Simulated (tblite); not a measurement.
# Run report: Si4H8O5, geometry relaxation

- system: Si4H8O5
- method: GFN2-xTB geometry optimisation, gas phase (tblite 0.8.0)

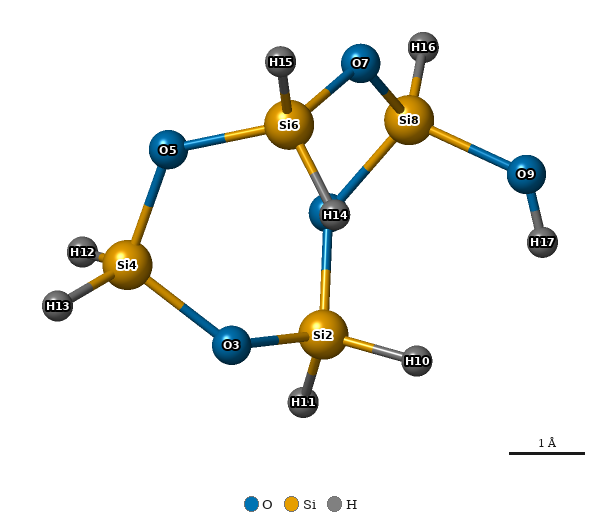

Fig. 1: The starting structure (ball-and-stick view, seen at a tilt; atoms are numbered from 1 in the order of the input). Bond lengths as drawn: H–O 0.95 Å, H–Si 1.41 to 1.44 Å and O–Si 1.75 to 1.79 Å.

## Input
```
{"job": {"kind": "relax", "xc": "GFN2-xTB", "basis": "xTB"}, "charge": 0, "multiplicity": 1}
O     -1.205927     0.610547     0.164572
Si    -1.788389    -0.319203    -1.214553
O     -1.695705    -2.032078    -0.890372
Si    -1.671210    -2.747313     0.740754
O     -0.095807    -2.431836     1.465799
Si     1.316096    -1.766152     0.609136
O      1.486159    -0.047256     0.973388
Si     0.428631     1.221428     0.347852
O      1.042305     1.751159    -1.246197
H     -1.017768    -0.004143    -2.365079
H     -3.144775     0.041410    -1.500572
H     -2.687910    -2.171391     1.540340
H     -1.866935    -4.159564     0.649101
H      1.148227    -1.954035    -0.777867
H      2.502758    -2.458117     1.052015
H      0.439069     2.333341     1.237231
H      0.533480     1.743026    -2.048651
```

The first line tells a small driver script what to run in tblite; the rest is the geometry in Å.

Machine: 1 CPU thread, shared host.

Command:
```bash
OMP_NUM_THREADS=1 python <driver script> task.json out
```

## Output
```
step      E/eV     max force
  0    -863.77324    3.460
  1    -864.75320    2.340
  2    -865.59838    1.414
  3    -865.76567    1.103
  4    -866.01837    0.772
  5    -866.06074    0.525
  6    -866.18687    0.839
  7    -866.25951    0.846
  8    -866.34385    0.666
  9    -866.37335    0.445
 10    -866.39886    0.336
 11    -866.41936    0.388
 12    -866.44311    0.376
 13    -866.46158    0.329
 14    -866.47607    0.292
 15    -866.48891    0.262
 16    -866.50491    0.404
 17    -866.52529    0.483
 18    -866.54873    0.444
 19    -866.56793    0.273
 20    -866.58051    0.231
 21    -866.59117    0.237
 22    -866.60523    0.298
 23    -866.62460    0.388
 24    -866.64745    0.410
 25    -866.66890    0.297
 26    -866.68528    0.255
 27    -866.69471    0.198
 28    -866.70111    0.220
 29    -866.70466    0.237
 30    -866.71142    0.177
 31    -866.71571    0.155
 32    -866.72349    0.183
 33    -866.72755    0.196
 34    -866.73330    0.144
 35    -866.73674    0.143
 36    -866.73987    0.132
 37    -866.74322    0.145
 38    -866.74687    0.168
 39    -866.74949    0.152
 40    -866.75103    0.081
 41    -866.75217    0.083
 42    -866.75368    0.090
 43    -866.75578    0.077
 44    -866.75740    0.102
 45    -866.75874    0.104
 46    -866.75970    0.085
 47    -866.76038    0.054
 48    -866.76077    0.048
 49    -866.76113    0.043
 50    -866.76159    0.056
 51    -866.76229    0.065
 52    -866.76299    0.059
 53    -866.76348    0.045
 54    -866.76377    0.041
 55    -866.76409    0.047
 56    -866.76460    0.070
 57    -866.76524    0.077
 58    -866.76586    0.063
 59    -866.76635    0.051
 60    -866.76674    0.043
 61    -866.76707    0.055
 62    -866.76744    0.067
 63    -866.76791    0.061
 64    -866.76847    0.042
 65    -866.76898    0.040
 66    -866.76920    0.040
 67    -866.76954    0.048
 68    -866.76991    0.039
 69    -866.77046    0.073
 70    -866.77103    0.049
 71    -866.77155    0.046
 72    -866.77183    0.068
 73    -866.77207    0.060
 74    -866.77226    0.052
 75    -866.77244    0.030
 76    -866.77262    0.026
 77    -866.77277    0.036
 78    -866.77284    0.026
 79    -866.77291    0.050
 80    -866.77298    0.046
 81    -866.77327    0.039
 82    -866.77347    0.044
 83    -866.77371    0.032
 84    -866.77380    0.022
 85    -866.77386    0.018
 86    -866.77391    0.019
 87    -866.77401    0.027
 88    -866.77414    0.032
 89    -866.77426    0.029
 90    -866.77434    0.023
 91    -866.77440    0.020
 92    -866.77447    0.022
 93    -866.77456    0.027
 94    -866.77468    0.038
 95    -866.77483    0.042
 96    -866.77497    0.036
 97    -866.77507    0.024
 98    -866.77514    0.020
 99    -866.77521    0.023
100    -866.77532    0.031
101    -866.77549    0.042
102    -866.77568    0.036
103    -866.77581    0.022
104    -866.77588    0.020
105    -866.77596    0.026
106    -866.77605    0.033
107    -866.77618    0.032
108    -866.77633    0.029
109    -866.77645    0.024
110    -866.77658    0.030
111    -866.77676    0.039
112    -866.77699    0.040
113    -866.77722    0.042
114    -866.77733    0.029
115    -866.77747    0.029
116    -866.77758    0.033
117    -866.77773    0.027
118    -866.77784    0.025
119    -866.77796    0.018
120    -866.77802    0.021
121    -866.77808    0.025
122    -866.77814    0.020
123    -866.77821    0.015
124    -866.77828    0.018
125    -866.77835    0.020
126    -866.77843    0.023
127    -866.77850    0.020
128    -866.77859    0.017
129    -866.77868    0.017
130    -866.77876    0.018
131    -866.77882    0.019
132    -866.77887    0.020
133    -866.77893    0.018
134    -866.77901    0.019
135    -866.77908    0.020
136    -866.77913    0.021
137    -866.77919    0.030
138    -866.77928    0.027
139    -866.77942    0.037
140    -866.77958    0.040
141    -866.77971    0.026
142    -866.77981    0.026
143    -866.77989    0.026
144    -866.77998    0.023
145    -866.78010    0.025
146    -866.78023    0.038
147    -866.78038    0.049
148    -866.78055    0.048
149    -866.78074    0.037
150    -866.78096    0.036
151    -866.78125    0.047
152    -866.78162    0.056
153    -866.78204    0.067
154    -866.78237    0.049
155    -866.78259    0.034
156    -866.78274    0.029
157    -866.78292    0.036
158    -866.78305    0.031
159    -866.78318    0.028
160    -866.78325    0.022
161    -866.78331    0.050
162    -866.78340    0.025
163    -866.78351    0.018
164    -866.78359    0.019
165    -866.78364    0.016
166    -866.78370    0.019
167    -866.78375    0.016
168    -866.78379    0.013
169    -866.78381    0.011
170    -866.78384    0.011
171    -866.78387    0.015
172    -866.78389    0.015
173    -866.78391    0.013
174    -866.78394    0.014
175    -866.78397    0.011
176    -866.78400    0.014
177    -866.78404    0.025
178    -866.78407    0.024
179    -866.78413    0.030
180    -866.78420    0.018
181    -866.78430    0.023
182    -866.78441    0.025
183    -866.78455    0.033
184    -866.78474    0.040
185    -866.78496    0.039
186    -866.78515    0.028
187    -866.78529    0.023
188    -866.78538    0.027
189    -866.78547    0.037
190    -866.78557    0.034
191    -866.78570    0.019
192    -866.78577    0.014
193    -866.78582    0.016
194    -866.78585    0.017
195    -866.78588    0.014
196    -866.78590    0.009
197    -866.78591    0.012
198    -866.78593    0.013
199    -866.78594    0.010
200    -866.78595    0.006
```

## Trajectory as extended XYZ (Å, eV, eV/Å), 6 of the 26 frames kept, from step=0 to step=200
```
17
Properties=species:S:1:pos:R:3:forces:R:3 step=0 energy=-863.77324
O    -1.2059    0.6105    0.1646    1.6340  -0.4090  -2.0660
Si   -1.7884   -0.3192   -1.2146    0.8240  -1.4310   2.8610
O    -1.6957   -2.0321   -0.8904   -0.1610   1.6590   2.0250
Si   -1.6712   -2.7473    0.7408    2.8090   1.5920  -1.2420
O    -0.0958   -2.4318    1.4658   -0.2780   0.5510  -2.6780
Si    1.3161   -1.7662    0.6091   -1.6420   1.5570   2.4320
O     1.4862   -0.0473    0.9734   -2.1860  -0.5820  -1.6800
Si    0.4286    1.2214    0.3479    0.2540  -2.2190  -2.1710
O     1.0423    1.7512   -1.2462   -0.6390  -0.8390   2.8920
H    -1.0178   -0.0041   -2.3651    0.6660  -0.1080  -0.6100
H    -3.1448    0.0414   -1.5006   -0.5230   0.1120   0.3320
H    -2.6879   -2.1714    1.5403   -0.4520   0.5890   0.4970
H    -1.8669   -4.1596    0.6491    0.1950  -0.5090  -0.3900
H     1.1482   -1.9540   -0.7779   -0.2350  -0.0320  -1.0220
H     2.5028   -2.4581    1.0520    0.0350   0.0970   0.4690
H     0.4391    2.3333    1.2372   -0.0340   0.0830   0.1910
H     0.5335    1.7430   -2.0487   -0.2660  -0.1130   0.1610
17
Properties=species:S:1:pos:R:3:forces:R:3 step=40 energy=-866.75103
O    -1.0140    0.7814   -0.6560    0.0020   0.0050   0.0070
Si   -2.0476   -0.3124   -1.2384    0.0000  -0.0070  -0.0330
O    -2.2424   -1.5564   -0.2283   -0.0420  -0.0450  -0.0350
Si   -1.6069   -2.6717    0.7557    0.0090  -0.0220   0.0260
O     0.0050   -2.5786    0.8118    0.0280  -0.0710   0.0110
Si    1.4034   -1.8007    0.5737    0.0110   0.0120   0.0530
O     1.1709   -0.2020    0.6089    0.0140   0.0120  -0.0160
Si    0.3828    1.1098    0.1045   -0.0240  -0.0200  -0.0240
O     1.3493    1.8682   -0.9503    0.0160   0.0120  -0.0030
H    -1.5254   -0.8138   -2.5053    0.0400  -0.0230  -0.0210
H    -3.3382    0.3529   -1.3135    0.0130   0.0220   0.0760
H    -2.1316   -2.3841    2.0827    0.0020  -0.0070   0.0190
H    -1.8941   -3.9806    0.1785   -0.0080   0.0670  -0.0030
H     1.9144   -2.2189   -0.7295   -0.0250   0.0290   0.0320
H     2.2319   -2.0741    1.7422   -0.0550   0.0140  -0.0570
H     0.0772    1.9079    1.2744    0.0050  -0.0300  -0.0400
H     0.9874    2.1830   -1.7742    0.0170   0.0520   0.0070
17
Properties=species:S:1:pos:R:3:forces:R:3 step=80 energy=-866.77298
O    -0.9471    0.7099   -0.8393    0.0030  -0.0030   0.0030
Si   -2.0892   -0.3476   -1.2690   -0.0060   0.0080  -0.0100
O    -2.2366   -1.5705   -0.2243    0.0000   0.0000  -0.0130
Si   -1.5965   -2.6700    0.7741   -0.0020   0.0030  -0.0070
O     0.0177   -2.6109    0.8058    0.0040   0.0010   0.0020
Si    1.4125   -1.8184    0.5906    0.0000   0.0040  -0.0130
O     1.1879   -0.2202    0.5358   -0.0040   0.0070  -0.0030
Si    0.3849    1.0699    0.0095   -0.0070  -0.0070  -0.0020
O     1.4205    1.8499   -0.9585    0.0200  -0.0120   0.0390
H    -1.7108   -0.8885   -2.5702   -0.0010   0.0030   0.0060
H    -3.3454    0.3829   -1.1789    0.0090  -0.0070   0.0010
H    -2.0951   -2.3515    2.1044   -0.0030  -0.0030   0.0160
H    -1.9207   -3.9731    0.2111   -0.0020  -0.0060   0.0090
H     1.9701   -2.2721   -0.6774   -0.0020  -0.0170   0.0010
H     2.1884   -2.0415    1.8011   -0.0010   0.0130  -0.0050
H    -0.0227    1.8356    1.1714   -0.0010  -0.0060   0.0080
H     1.1044    2.5258   -1.5493   -0.0080   0.0230  -0.0310
17
Properties=species:S:1:pos:R:3:forces:R:3 step=120 energy=-866.77802
O    -0.8751    0.6636   -0.9725    0.0010  -0.0030   0.0110
Si   -2.0750   -0.3577   -1.3305    0.0090   0.0090  -0.0050
O    -2.1911   -1.5822   -0.2843    0.0010  -0.0100  -0.0020
Si   -1.5906   -2.6081    0.8116   -0.0020  -0.0100   0.0090
O     0.0233   -2.5758    0.8841    0.0010   0.0030  -0.0040
Si    1.4385   -1.8569    0.5661   -0.0160   0.0090  -0.0100
O     1.2627   -0.2634    0.3808    0.0020   0.0060  -0.0070
Si    0.3749    1.0211   -0.0047    0.0000  -0.0040  -0.0050
O     1.3827    1.9958   -0.8098    0.0000  -0.0010   0.0000
H    -1.7736   -0.8995   -2.6501    0.0020  -0.0030   0.0140
H    -3.3105    0.3969   -1.1709    0.0040   0.0050  -0.0100
H    -2.1012   -2.1897    2.1108    0.0020   0.0000  -0.0020
H    -1.9341   -3.9407    0.3356   -0.0030  -0.0010   0.0100
H     1.9427   -2.4212   -0.6797    0.0050   0.0030  -0.0010
H     2.2435   -2.0135    1.7675   -0.0030  -0.0110   0.0040
H    -0.1336    1.6147    1.2177    0.0000  -0.0010   0.0000
H     1.0388    2.6265   -1.4349   -0.0030   0.0100   0.0000
17
Properties=species:S:1:pos:R:3:forces:R:3 step=160 energy=-866.78325
O    -0.9304    0.6834   -0.8993    0.0070   0.0190  -0.0060
Si   -2.0175   -0.4074   -1.3855   -0.0010  -0.0210   0.0070
O    -2.2050   -1.6073   -0.3183    0.0090  -0.0080   0.0110
Si   -1.6055   -2.5276    0.8690   -0.0020   0.0010   0.0000
O     0.0107   -2.5592    0.8653   -0.0020   0.0020   0.0010
Si    1.4315   -1.8898    0.4745   -0.0040   0.0030   0.0030
O     1.3016   -0.2972    0.2393   -0.0100   0.0060   0.0080
Si    0.3631    0.9922    0.0270    0.0120   0.0050  -0.0020
O     1.3111    2.0556   -0.7382   -0.0180  -0.0030   0.0120
H    -1.5456   -0.9790   -2.6400    0.0020  -0.0120  -0.0060
H    -3.2895    0.2981   -1.3985   -0.0070   0.0180  -0.0010
H    -2.0381   -1.9561    2.1387    0.0020   0.0010  -0.0120
H    -2.0248   -3.8851    0.5545    0.0010   0.0000   0.0020
H     1.8787   -2.4898   -0.7758   -0.0060   0.0050  -0.0080
H     2.2711   -2.0575    1.6513    0.0010   0.0070  -0.0050
H    -0.1111    1.4711    1.3135    0.0090  -0.0080  -0.0160
H     0.9220    2.7654   -1.2405    0.0070  -0.0160   0.0120
17
Properties=species:S:1:pos:R:3:forces:R:3 step=200 energy=-866.78595
O    -0.8982    0.6638   -0.9520    0.0020  -0.0030  -0.0010
Si   -1.9634   -0.4567   -1.4244    0.0020   0.0030   0.0010
O    -2.2008   -1.5925   -0.2984    0.0020  -0.0030   0.0030
Si   -1.6036   -2.4739    0.9202   -0.0040   0.0030  -0.0030
O     0.0105   -2.5569    0.8770    0.0040   0.0020  -0.0010
Si    1.4117   -1.8954    0.4069    0.0020  -0.0020   0.0040
O     1.2952   -0.2900    0.2749   -0.0010   0.0010  -0.0020
Si    0.3332    0.9806    0.0538   -0.0020   0.0010  -0.0010
O     1.2873    2.0949   -0.6235   -0.0010   0.0000  -0.0020
H    -1.4354   -1.0981   -2.6222    0.0000   0.0010   0.0010
H    -3.2301    0.2510   -1.5329   -0.0020  -0.0030   0.0000
H    -1.9906   -1.8246    2.1661   -0.0010  -0.0010   0.0000
H    -2.0690   -3.8321    0.6844    0.0010   0.0030   0.0000
H     1.7469   -2.4412   -0.9026   -0.0010   0.0010  -0.0020
H     2.3374   -2.1292    1.5038   -0.0030   0.0000  -0.0010
H    -0.2139    1.4015    1.3307    0.0010   0.0000   0.0010
H     0.9051    2.8087   -1.1249    0.0000  -0.0030   0.0020
```

## Summary

```csv
quantity,value
outcome,converged
total energy,−866.7860 eV
wall time,4.1 s
peak memory,0.18 GiB
```

Hardware: one thread of Intel Xeon 6975P-C. The machine was shared with other jobs.
